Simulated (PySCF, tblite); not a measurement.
# C4H6: protonation, NMR shifts

Aim: compute the protonation, NMR shifts of C4H6 (`C1=CCC1`).

Computed with tblite 0.8.0 and PySCF 2.14.0 and routines of our own; the level stands in each step. Atoms count from 0.

## Step 1: The starting structure

10 atoms, charge 0, multiplicity 1; geometry from: start built from the parent or by distance geometry.

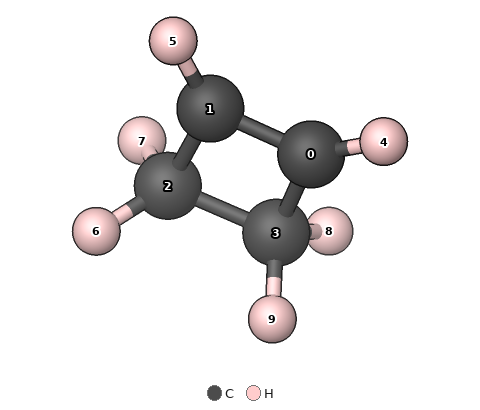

The starting geometry (carbon dark grey, hydrogen pink).

## Step 2: Relaxing the molecule with GFN2-xTB

The job: settings as JSON, then the geometry in Å.

```
{"job": {"kind": "relax", "xc": "GFN2-xTB", "basis": "xTB"}, "charge": 0, "multiplicity": 1}
C      1.115600     0.287400    -0.089400
C      0.005400     1.059700    -0.213300
C     -0.946300    -0.048400     0.020300
C      0.237800    -0.876900     0.116000
H      2.155600     0.430000    -0.119300
H     -0.127800     2.130600    -0.380700
H     -1.586600     0.141000     0.899700
H     -1.606700    -0.161600    -0.854500
H      0.413100    -1.695400    -0.624200
H      0.357600    -1.257000     1.200300
```

Launch:

```
> OMP_NUM_THREADS=1 python redox_run.py task.json out
```

One launch serves the whole session: the jobs run in the order shown.

What it wrote:

```text
step      E/eV     max force
  0    -314.05625    5.219
  1    -314.40033    1.429
  2    -314.43758    0.872
  3    -314.46204    0.493
  4    -314.48358    0.400
  5    -314.49829    0.293
  6    -314.50144    0.183
  7    -314.50374    0.109
  8    -314.50486    0.089
  9    -314.50579    0.093
 10    -314.50653    0.080
 11    -314.50723    0.067
 12    -314.50768    0.052
 13    -314.50788    0.025
 14    -314.50795    0.018
 15    -314.50799    0.019
 16    -314.50804    0.023
 17    -314.50810    0.023
 18    -314.50814    0.020
 19    -314.50817    0.016
 20    -314.50820    0.016
 21    -314.50822    0.016
 22    -314.50824    0.015
 23    -314.50826    0.011
 24    -314.50828    0.013
 25    -314.50829    0.015
 26    -314.50831    0.013
 27    -314.50833    0.012
 28    -314.50834    0.013
 29    -314.50836    0.013
 30    -314.50837    0.009
```

The steps of the relaxation:

| step | energy from step 0 (eV) | largest force (eV/Å) |
| --- | --- | --- |
| 0 | 0.0000 | 5.2189 |
| 1 | -0.3441 | 1.4289 |
| 2 | -0.3813 | 0.8724 |
| 3 | -0.4058 | 0.4933 |
| 4 | -0.4273 | 0.4003 |
| 5 | -0.4420 | 0.2931 |
| 6 | -0.4452 | 0.1832 |
| 7 | -0.4475 | 0.1089 |
| 8 | -0.4486 | 0.0888 |
| 9 | -0.4495 | 0.0931 |
| 10 | -0.4503 | 0.0802 |
| 11 | -0.4510 | 0.0670 |
| 12 | -0.4514 | 0.0522 |
| 13 | -0.4516 | 0.0255 |
| 14 | -0.4517 | 0.0179 |
| 15 | -0.4517 | 0.0186 |
| 16 | -0.4518 | 0.0232 |
| 17 | -0.4519 | 0.0227 |
| 18 | -0.4519 | 0.0200 |
| 19 | -0.4519 | 0.0161 |
| 20 | -0.4520 | 0.0158 |
| 21 | -0.4520 | 0.0160 |
| 22 | -0.4520 | 0.0153 |
| 23 | -0.4520 | 0.0112 |
| 24 | -0.4520 | 0.0132 |
| 25 | -0.4520 | 0.0147 |
| 26 | -0.4521 | 0.0135 |
| 27 | -0.4521 | 0.0117 |
| 28 | -0.4521 | 0.0126 |
| 29 | -0.4521 | 0.0132 |
| 30 | -0.4521 | 0.0091 |

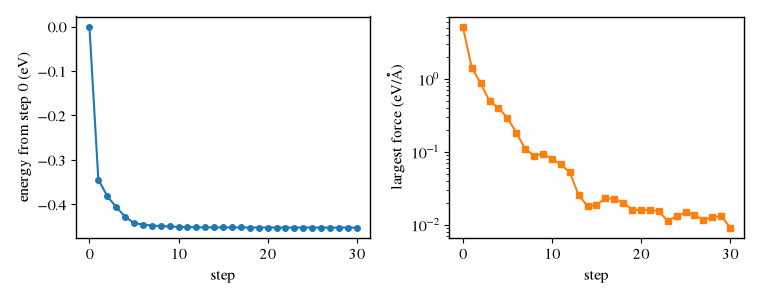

Energy and largest force along the relaxation.

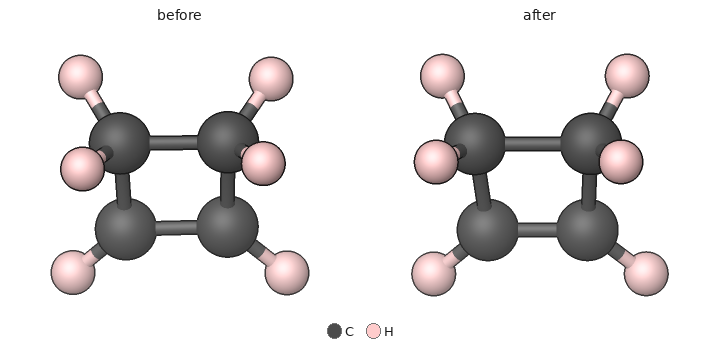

The geometry before (left) and after (right).

Distances of close pairs at the start and the end, largest changes first:

| bond | before (Å) | after (Å) | change (Å) |
| --- | --- | --- | --- |
| C2–C3 | 1.448 | 1.551 | +0.103 |
| C3–H9 | 1.155 | 1.089 | -0.066 |
| C0–C3 | 1.473 | 1.503 | +0.031 |
| C0–C1 | 1.358 | 1.329 | -0.029 |
| C3–H8 | 1.117 | 1.089 | -0.028 |
| C0–H4 | 1.050 | 1.075 | +0.025 |
| C1–C2 | 1.479 | 1.503 | +0.024 |
| C1–H5 | 1.092 | 1.075 | -0.017 |

The next job starts from the end point, and lists it.

## Step 3: Harmonic vibrations with GFN2-xTB

The job: settings as JSON, then the geometry in Å.

```
{"job": {"kind": "ir", "xc": "GFN2-xTB", "basis": "xTB"}, "charge": 0, "multiplicity": 1}
C      1.088274     0.319816    -0.077734
C      0.033032     1.115096    -0.217304
C     -0.966035     0.013643     0.004182
C      0.265716    -0.914328     0.167780
H      2.152556     0.464727    -0.118966
H     -0.100790     2.162878    -0.416960
H     -1.583725     0.116474     0.895243
H     -1.602797    -0.216364    -0.848947
H      0.356157    -1.693154    -0.588041
H      0.375379    -1.359480     1.155691
```

What it wrote:

```text
mode    cm-1     km/mol
  1     318.9      0.00
  2     696.3     24.58
  3     819.9      0.01
  4     864.9      3.29
  5     868.1      3.55
  6     964.2      6.05
  7     986.0      0.00
  8    1004.7      0.00
  9    1032.5      0.01
 10    1063.7      1.14
 11    1128.2      0.00
 12    1171.1      3.74
 13    1198.4      3.82
 14    1208.9      2.05
 15    1267.6      0.80
 16    1451.3      0.01
 17    1466.1      1.54
 18    1661.6      2.58
 19    2977.2      0.01
 20    2996.5     79.47
 21    3000.3     49.84
 22    3002.2     45.67
 23    3110.4     40.95
 24    3129.7     70.84
ZPE 223.634  H(298)-E 236.139  G(298)-E 158.139 kJ/mol  S 261.61 J/(mol K)
```

Which atoms move in the most intense modes:

| cm⁻¹ | km/mol | atoms |
| --- | --- | --- |
| 696 | 24.6 | H4 21 %, H5 21 %, H8 13 %, H9 13 % |
| 964 | 6.0 | H5 20 %, H4 20 %, C2 13 %, C3 13 % |
| 1198 | 3.8 | H5 14 %, H4 14 %, H9 11 %, H8 11 % |
| 2996 | 79.5 | H9 26 %, H7 25 %, H8 20 %, H6 20 % |
| 3000 | 49.8 | H6 32 %, H7 26 %, H8 21 %, H9 16 % |
| 3002 | 45.7 | H8 30 %, H9 28 %, H6 19 %, H7 19 % |
| 3110 | 41.0 | H5 49 %, H4 44 % |
| 3130 | 70.8 | H4 48 %, H5 43 % |

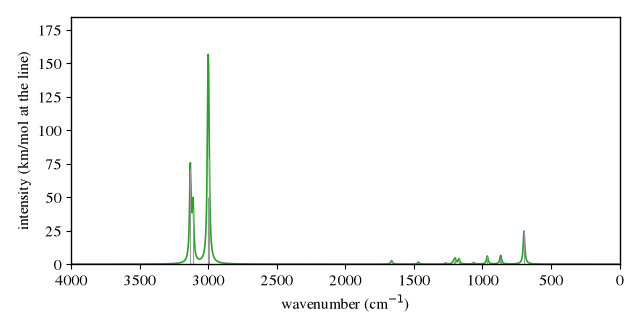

The infrared spectrum from these modes, unscaled. Lines are broadened to a width of 14 cm⁻¹ (Lorentzian).

## Step 4: Optimising the geometry at PBE0-D3(BJ)/def2-SVP

The job, as its differences from that of step 3:

```diff
@@ -1,2 +1,2 @@
-{"job": {"kind": "ir", "xc": "GFN2-xTB", "basis": "xTB"}, "charge": 0, "multiplicity": 1}
+{"job": {"xc": "PBE0", "basis": "def2-SVP", "d3": "d3bj", "grid": 1, "kind": "geom"}, "charge": 0, "multiplicity": 1}
 C      1.088274     0.319816    -0.077734
```

What it wrote:

```text
step   0  E = -155.67463556  max force = 0.013600
step   1  E = -155.67597160  max force = 0.002580
step   2  E = -155.67598529  max force = 0.000093
optimisation converged
```

It took 6.1 s on 1 thread of Intel Xeon Platinum 8488C, shared host.

The steps of the relaxation:

| step | energy from step 0 (eV) | largest force component (eV/Å) |
| --- | --- | --- |
| 0 | 0.0000 | 0.6993 |
| 1 | -0.0364 | 0.1327 |
| 2 | -0.0367 | 0.0048 |

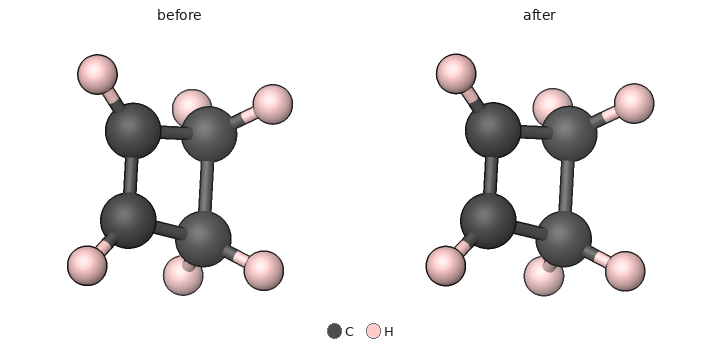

The geometry before (left) and after (right).

Distances of close pairs at the start and the end, largest changes first:

| bond | before (Å) | after (Å) | change (Å) |
| --- | --- | --- | --- |
| C0–H4 | 1.075 | 1.094 | +0.019 |
| C1–H5 | 1.075 | 1.094 | +0.019 |
| C3–H8 | 1.089 | 1.103 | +0.014 |
| C2–H6 | 1.089 | 1.103 | +0.014 |
| C3–H9 | 1.089 | 1.103 | +0.014 |
| C2–H7 | 1.089 | 1.103 | +0.014 |
| C0–C1 | 1.329 | 1.342 | +0.013 |
| C2–C3 | 1.551 | 1.558 | +0.007 |

The final coordinates are the input of the step that follows.

| at the end point | value |
| --- | --- |
| point group (found at 0.08 Å tolerance) | C2v |
| rotational constants (GHz, main isotopes) | 12.983, 12.327, 6.877 |
| dipole moment (D) | 0.17 |

## Step 5: Harmonic vibrations (C4H6): PBE0-D3(BJ)/def2-SVP

The job: settings as JSON, then the geometry in Å.

```
{"job": {"xc": "PBE0", "basis": "def2-SVP", "d3": "d3bj", "grid": 2, "kind": "hessian"}, "charge": 0, "multiplicity": 1}
C      1.097040     0.317843    -0.077443
C      0.032481     1.122194    -0.220661
C     -0.969803     0.016078     0.003484
C      0.266432    -0.918039     0.169239
H      2.177551     0.482407    -0.121157
H     -0.083160     2.190497    -0.425141
H     -1.601950     0.114406     0.901926
H     -1.621869    -0.223427    -0.853205
H      0.351906    -1.714347    -0.589138
H      0.371707    -1.377906     1.166206
```

What it wrote:

```text
coarse grid: 8064 points
cycle   1  E = -155.6276700665  dE =  4.151e-01  |g| = 2.828e-01  |ddm| = 3.251e+00
cycle   2  E = -155.6241867958  dE =  3.483e-03  |g| = 3.167e-01  |ddm| = 6.713e-01
cycle   3  E = -155.6510579617  dE = -2.687e-02  |g| = 1.811e-02  |ddm| = 3.511e-01
cycle   4  E = -155.6511234313  dE = -6.547e-05  |g| = 6.412e-03  |ddm| = 2.224e-02
cycle   5  E = -155.6511318011  dE = -8.370e-06  |g| = 2.789e-03  |ddm| = 8.954e-03
final grid: 77064 points
cycle   6  E = -155.6759883366  dE = -1.259e-05  |g| = 7.206e-03  |ddm| = 2.243e-02
cycle   7  E = -155.6759828535  dE =  5.483e-06  |g| = 8.660e-03  |ddm| = 1.544e-02
cycle   8  E = -155.6760022060  dE = -1.935e-05  |g| = 1.985e-04  |ddm| = 8.135e-03
cycle   9  E = -155.6760022154  dE = -9.438e-09  |g| = 3.398e-05  |ddm| = 2.865e-04
cycle  10  E = -155.6760022156  dE = -1.860e-10  |g| = 2.291e-05  |ddm| = 6.116e-05
cycle  11  E = -155.6760022157  dE = -1.370e-10  |g| = 2.900e-06  |ddm| = 2.882e-05
cycle  12  E = -155.6760022157  dE = -2.160e-12  |g| = 9.491e-07  |ddm| = 3.551e-06
converged SCF energy = -155.6760022157

mode    cm-1
  1     320.0
  2     648.0
  3     859.3
  4     869.4
  5     921.7
  6     927.4
  7     951.5
  8    1009.0
  9    1035.3
 10    1093.9
 11    1153.6
 12    1164.2
 13    1225.1
 14    1231.2
 15    1336.6
 16    1434.1
 17    1462.2
 18    1673.7
 19    3061.7
 20    3067.4
 21    3117.8
 22    3127.3
 23    3200.7
 24    3233.2
ZPE 228.033  H(298)-E 240.534  G(298)-E 162.480 kJ/mol  S 261.79 J/(mol K)
```

Run time: 82 s. Hardware: 1 thread of Intel Xeon Platinum 8488C, shared host; peak memory 1.3 GiB.

Zero-point energy 228.03 kJ/mol (xTB gave 223.63).

## Step 6: Single point (C₄H₆): wB97X-D3(BJ)/def2-TZVP

Geometry: PBE0-D3(BJ)/def2-SVP.

The job, as its differences from that of step 5:

```diff
@@ -1,2 +1,2 @@
-{"job": {"xc": "PBE0", "basis": "def2-SVP", "d3": "d3bj", "grid": 2, "kind": "hessian"}, "charge": 0, "multiplicity": 1}
+{"job": {"kind": "sp", "xc": "wB97X", "basis": "def2-TZVP", "d3": "d3bj", "grid": 2}, "charge": 0, "multiplicity": 1}
 C      1.097040     0.317843    -0.077443
```

What it wrote:

```text
coarse grid: 8064 points
cycle   1  E = -156.1114453664  dE =  6.570e-01  |g| = 1.993e-01  |ddm| = 2.237e+00
cycle   2  E = -156.1219700656  dE = -1.052e-02  |g| = 9.440e-02  |ddm| = 2.221e-01
cycle   3  E = -156.1240253705  dE = -2.055e-03  |g| = 3.343e-02  |ddm| = 1.243e-01
cycle   4  E = -156.1243399562  dE = -3.146e-04  |g| = 3.107e-03  |ddm| = 3.420e-02
cycle   5  E = -156.1243445507  dE = -4.595e-06  |g| = 1.368e-03  |ddm| = 8.264e-03
final grid: 77064 points
cycle   6  E = -156.1119081035  dE = -3.212e-05  |g| = 2.630e-03  |ddm| = 4.471e-02
cycle   7  E = -156.1119090357  dE = -9.322e-07  |g| = 1.898e-03  |ddm| = 4.524e-03
cycle   8  E = -156.1119098594  dE = -8.237e-07  |g| = 1.781e-04  |ddm| = 1.262e-03
cycle   9  E = -156.1119098712  dE = -1.185e-08  |g| = 2.577e-05  |ddm| = 4.700e-04
cycle  10  E = -156.1119098716  dE = -3.598e-10  |g| = 7.759e-06  |ddm| = 9.421e-05
converged SCF energy = -156.1119098716
```

It took 5.7 s on 1 thread of Intel Xeon Platinum 8488C, shared host; peak memory 0.61 GiB.

## Step 7: Geometry optimisation with GFN2-xTB

This step treats C₄H₇+, `[CH+]1CCC1`.

The job: settings as JSON, then the geometry in Å.

```
{"job": {"kind": "relax", "xc": "GFN2-xTB", "basis": "xTB"}, "charge": 1, "multiplicity": 1}
C      1.113300     0.311700    -0.082700
C      0.021800     1.130800    -0.243700
C     -0.952400     0.008500     0.006700
C      0.263900    -0.903400     0.148600
H      2.174300     0.478600    -0.109800
H     -0.094200     2.188800    -0.433900
H     -1.601500     0.120200     0.890900
H     -1.610400    -0.214400    -0.848200
H      0.360900    -1.721200    -0.590400
H      0.362300    -1.380600     1.171500
H      1.231500     0.092200    -1.111200
```

What it wrote:

```text
step      E/eV     max force
  0    -314.78279    2.771
  1    -315.04566    1.717
  2    -315.20797    1.299
  3    -315.35882    1.236
  4    -315.43785    1.067
  5    -315.49817    0.664
  6    -315.53282    0.575
  7    -315.56124    0.496
  8    -315.59061    0.505
  9    -315.61701    0.465
 10    -315.63785    0.389
 11    -315.65347    0.382
 12    -315.66477    0.273
 13    -315.67123    0.179
 14    -315.67446    0.161
 15    -315.67684    0.156
 16    -315.67934    0.153
 17    -315.68169    0.112
 18    -315.68337    0.102
 19    -315.68454    0.091
 20    -315.68562    0.100
 21    -315.68674    0.099
 22    -315.68774    0.076
 23    -315.68851    0.067
 24    -315.68915    0.070
 25    -315.68975    0.059
 26    -315.69030    0.065
 27    -315.69074    0.058
 28    -315.69112    0.059
 29    -315.69152    0.065
 30    -315.69200    0.063
 31    -315.69257    0.093
 32    -315.69332    0.115
 33    -315.69439    0.113
 34    -315.69591    0.138
 35    -315.69763    0.117
 36    -315.69896    0.082
 37    -315.69960    0.064
 38    -315.69999    0.058
 39    -315.70044    0.067
 40    -315.70089    0.047
 41    -315.70115    0.040
 42    -315.70125    0.020
 43    -315.70131    0.022
 44    -315.70138    0.020
 45    -315.70146    0.018
 46    -315.70152    0.016
 47    -315.70156    0.015
 48    -315.70160    0.020
 49    -315.70163    0.018
 50    -315.70166    0.013
 51    -315.70167    0.010
```

The steps of the relaxation: (not every step is listed)

| step | energy from step 0 (eV) | largest force (eV/Å) |
| --- | --- | --- |
| 0 | 0.0000 | 2.7713 |
| 1 | -0.2629 | 1.7173 |
| 2 | -0.4252 | 1.2991 |
| 3 | -0.5760 | 1.2358 |
| 4 | -0.6551 | 1.0665 |
| 5 | -0.7154 | 0.6636 |
| 6 | -0.7500 | 0.5753 |
| 7 | -0.7785 | 0.4964 |
| 8 | -0.8078 | 0.5055 |
| 11 | -0.8707 | 0.3815 |
| 14 | -0.8917 | 0.1614 |
| 17 | -0.8989 | 0.1121 |
| 20 | -0.9028 | 0.0998 |
| 23 | -0.9057 | 0.0675 |
| 26 | -0.9075 | 0.0648 |
| 29 | -0.9087 | 0.0653 |
| 32 | -0.9105 | 0.1153 |
| 35 | -0.9148 | 0.1175 |
| 38 | -0.9172 | 0.0584 |
| 41 | -0.9184 | 0.0399 |
| 44 | -0.9186 | 0.0199 |
| 46 | -0.9187 | 0.0162 |
| 47 | -0.9188 | 0.0147 |
| 48 | -0.9188 | 0.0197 |
| 49 | -0.9188 | 0.0181 |
| 50 | -0.9189 | 0.0127 |
| 51 | -0.9189 | 0.0099 |

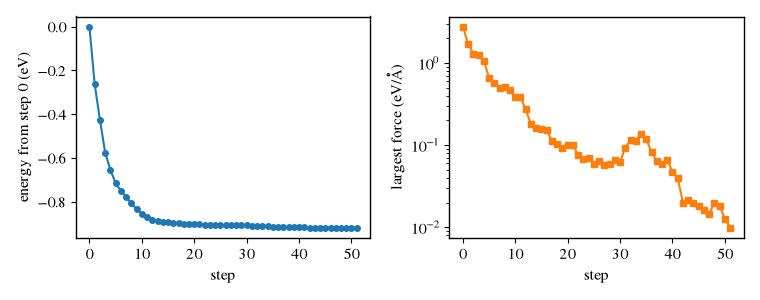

Energy and force, step by step.

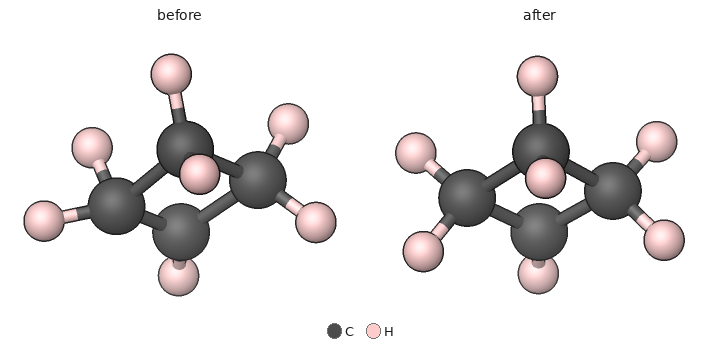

The geometry before (left) and after (right).

Close pairs (by a distance rule), those that changed most:

| bond | before (Å) | after (Å) | change (Å) |
| --- | --- | --- | --- |
| C1–C2 | 1.507 | 1.437 | -0.070 |
| C0–C1 | 1.374 | 1.437 | +0.063 |
| C3–H9 | 1.133 | 1.087 | -0.046 |
| C0–H10 | 1.058 | 1.099 | +0.041 |
| C0–C3 | 1.500 | 1.536 | +0.035 |
| C0–H4 | 1.074 | 1.098 | +0.024 |
| C3–H8 | 1.106 | 1.087 | -0.020 |
| C2–C3 | 1.527 | 1.536 | +0.009 |

The next job starts from the end point, and lists it.

## Step 8: Infrared spectrum with GFN2-xTB

The job: settings as JSON, then the geometry in Å.

```
{"job": {"kind": "ir", "xc": "GFN2-xTB", "basis": "xTB"}, "charge": 1, "multiplicity": 1}
C      1.129230     0.233440    -0.331454
C     -0.034698     1.076866    -0.332896
C     -0.931947     0.025809     0.062038
C      0.250988    -0.952866     0.092431
H      1.932591     0.547836     0.348429
H     -0.182018     2.125072    -0.551409
H     -1.470916     0.204990     1.002327
H     -1.751300    -0.178231    -0.640504
H      0.195966    -1.766145    -0.626563
H      0.478927    -1.368702     1.070413
H      1.652773     0.163143    -1.294946
```

What it wrote:

```text
mode    cm-1     km/mol
  1     171.7     17.94
  2     426.2      0.00
  3     529.2     95.81
  4     711.0     26.79
  5     807.7      0.01
  6     844.0      0.70
  7     954.0    125.05
  8     956.6     67.73
  9     970.6      2.90
 10    1003.1      9.07
 11    1055.3      0.61
 12    1058.5      0.00
 13    1141.9     12.62
 14    1146.4      0.10
 15    1182.7    626.48
 16    1227.6     49.09
 17    1272.7     12.96
 18    1299.7     24.99
 19    1344.8      2.60
 20    1429.9     39.42
 21    2863.9    120.30
 22    2866.6      5.96
 23    2919.6    151.79
 24    2925.6      3.31
 25    3043.4      3.39
 26    3050.8      3.82
 27    3068.5      9.31
ZPE 240.880  H(298)-E 255.218  G(298)-E 173.738 kJ/mol  S 273.28 J/(mol K)
```

The strongest bands and the atoms that carry them (share of the mass-weighted mode):

| cm⁻¹ | km/mol | atoms |
| --- | --- | --- |
| 529 | 95.8 | H5 43 %, H10 12 %, H4 12 %, H6 12 % |
| 954 | 125.0 | H5 58 %, C0 11 %, C2 11 % |
| 957 | 67.7 | C3 25 %, H6 16 %, H4 16 %, H7 16 % |
| 1183 | 626.5 | H6 15 %, H10 15 %, H7 15 %, H4 15 % |
| 1228 | 49.1 | C3 30 %, H8 24 %, H9 24 % |
| 1430 | 39.4 | H9 44 %, H8 44 %, C3 10 % |
| 2864 | 120.3 | H10 35 %, H4 30 %, H6 13 %, H7 13 % |
| 2920 | 151.8 | H4 31 %, H10 27 %, H7 19 %, H6 18 % |

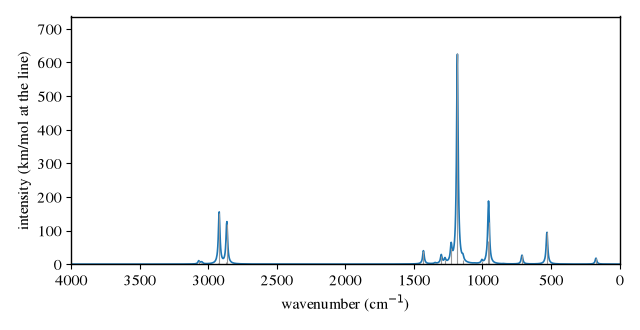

The infrared spectrum from these modes, unscaled. Lines are broadened to a width of 14 cm⁻¹ (Lorentzian).

## Step 9: Geometry optimisation at PBE0-D3(BJ)/def2-SVP

This step treats C₄H₇+, `[CH+]1CCC1`.

The job, as its differences from that of step 8:

```diff
@@ -1,2 +1,2 @@
-{"job": {"kind": "ir", "xc": "GFN2-xTB", "basis": "xTB"}, "charge": 1, "multiplicity": 1}
+{"job": {"xc": "PBE0", "basis": "def2-SVP", "d3": "d3bj", "grid": 1, "kind": "geom"}, "charge": 1, "multiplicity": 1}
 C      1.129230     0.233440    -0.331454
```

What it wrote:

```text
step   0  E = -155.96866817  max force = 0.014311
step   1  E = -155.97059106  max force = 0.002837
step   2  E = -155.97061202  max force = 0.000151
step   3  E = -155.97061194  max force = 0.000017
optimisation converged
```

It took 9.1 s on 1 thread of Intel Xeon Platinum 8488C, shared host.

Step by step:

| step | energy from step 0 (eV) | largest force component (eV/Å) |
| --- | --- | --- |
| 0 | 0.0000 | 0.7359 |
| 1 | -0.0523 | 0.1459 |
| 2 | -0.0529 | 0.0078 |
| 3 | -0.0529 | 0.0009 |

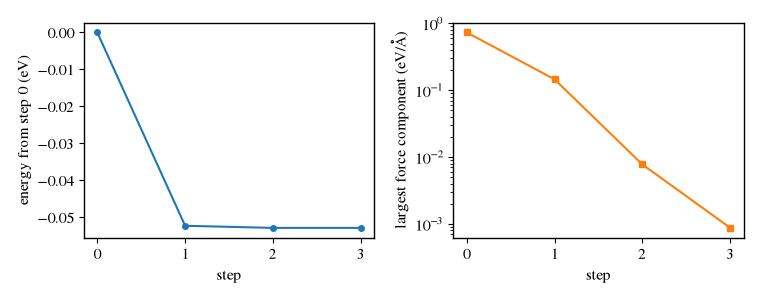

Energy and force, step by step.

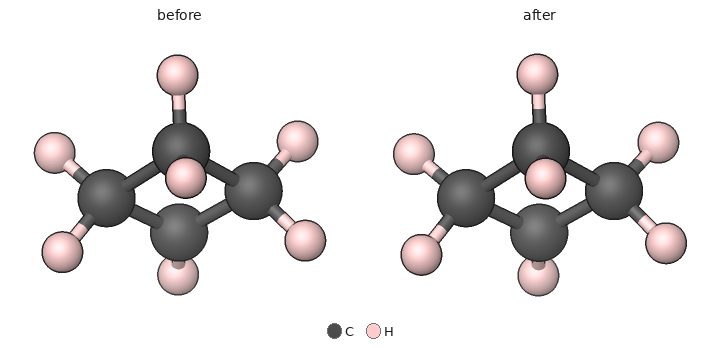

Before and after, at one scale.

Close pairs (by a distance rule), those that changed most:

| bond | before (Å) | after (Å) | change (Å) |
| --- | --- | --- | --- |
| C1–H5 | 1.081 | 1.101 | +0.021 |
| C2–H6 | 1.099 | 1.114 | +0.016 |
| C2–H7 | 1.098 | 1.114 | +0.016 |
| C0–H4 | 1.098 | 1.114 | +0.016 |
| C0–H10 | 1.099 | 1.114 | +0.016 |
| C3–H9 | 1.087 | 1.098 | +0.011 |
| C3–H8 | 1.087 | 1.098 | +0.011 |
| C2–C3 | 1.536 | 1.545 | +0.009 |

The final coordinates are the input of the step that follows.

| at the end point | value |
| --- | --- |
| point group (found at 0.08 Å tolerance) | C2v |
| rotational constants (GHz, main isotopes) | 12.054, 11.477, 6.591 |

(Part 1 of 2 ends here.)
